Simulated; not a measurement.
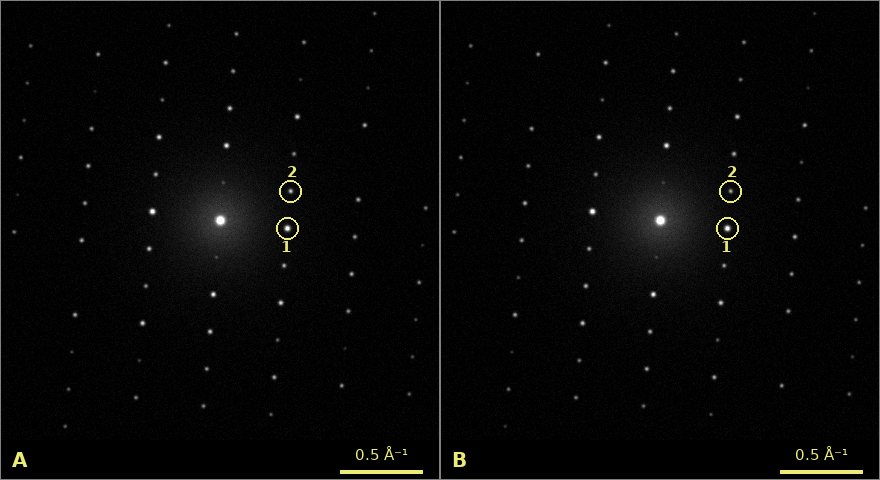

Kinematic electron diffraction patterns (200 kV, B = 0.5 Å², same scale) along [110] of the run's own cell, for the start and the end of one relaxation of Lu2AlH2 with DFT, PAW plane waves, r2scan. k mesh 6×6×6. The start is a generated model structure, and the relaxation ends in the nearest stationary point of its symmetry, not necessarily the ground state. Spot 1 is -1 1 1 and spot 2 is -1 1 2 in both.

Start structure:

```
CELL_PARAMETERS angstrom
0.00000 0.00000 3.71494
3.90714 -2.62859 1.85747
3.90714 2.62859 -1.85747
ATOMIC_POSITIONS crystal
Lu 0.50000 0.71113 0.71113
Lu 0.50000 0.28887 0.28887
H 0.78930 0.71070 0.28930
H 0.21070 0.28930 0.71070
Al 0.00000 0.00000 0.00000
```

Question: Which pattern belongs to the start structure, and which to the relaxed one?

Answer: A is the start: its cell gives d(1) = 2.396 Å, d(2) = 2.133 Å and an angle of 29.3°. The spot positions hardly differ, so the intensities decide: those computed from the start structure match A, and B is the relaxed structure.

Question: Name reflections whose intensity changes strongly on relaxation.

Answer: 1 -1 -3 goes from 7.4 to 16 % of the strongest spot; 1 -1 -2 goes from 22 to 12 % of the strongest spot; 0 0 3 goes from 24 to 14 % of the strongest spot.

Question: What did the relaxation do to the structure and the energy?

Answer: The cell was held fixed; with the mean shift removed, the atoms moved by up to 0.42 Å relative to the cell; the space group stayed Immm (No. 71); the free energy fell by 38 meV an atom.

Run time: the run behind this (5 atoms in its input) took 81 s of wall time on 2 threads of Intel Xeon Platinum 8488C (Sapphire Rapids), with a peak memory of 0.77 GiB. Command: `dft run input.yaml --threads 2 --pin off --max-ram 3584MiB --backend cpu --events-out ev --progress --plain --runs-dir out`. The host was shared, so the time is rough. The program was a development build.
